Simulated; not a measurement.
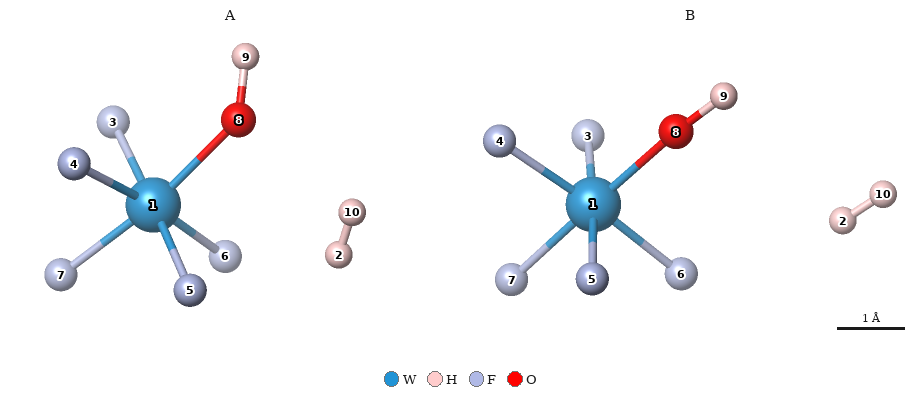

Two geometries of WH3OF5, drawn at one scale. One is the start of a relaxation, the other its converged end. The picture is a ball-and-stick view, seen at a tilt.

These are results of RKS B3LYP/def2-SVP, not measurements. Set-up: no spin polarisation; force threshold 0.03 eV/Å; at most 50 steps.

**Which geometry has the lower energy?**

Structure B is the relaxed one. The run was meant to prepare an end point of a later path (reaction) calculation, from a guessed geometry; whether the relaxed structure still is that end point isn't judged here. The atom that moves furthest after the best rigid fit is H10 (1.32 Å). By element the largest moves are H 1.32 Å, F 0.97 Å, O 0.50 Å, W 0.32 Å. Some distances before and after: W1–H2 2.935 → 3.805 Å, W1–O8 1.900 → 1.835 Å, H2–H10 0.716 → 0.761 Å, W1–F5 1.851 → 1.861 Å. Among the angles between lasting bonds that change: W1–O8–H9 135.7° → 174.3°, F7–W1–O8 171.9° → 178.7°, F3–W1–O8 87.3° → 92.1°. Over 35 accepted moves (37 points after the start) the energy falls by 8.30 kcal/mol. Largest force component: 1.3 eV/Å at the start, 0.018 eV/Å at the end. The line search rejected the trial steps at points 11, 13 of the run, counted from 0. The run took 96 s on 4 threads of Arm Neoverse V2, with other jobs on the host, peak memory 0.35 GiB.

Limits of the set-up: the start holds two separate molecules, 2.2 Å apart at their closest, whose relative position is a soft coordinate and is computed without a dispersion correction.
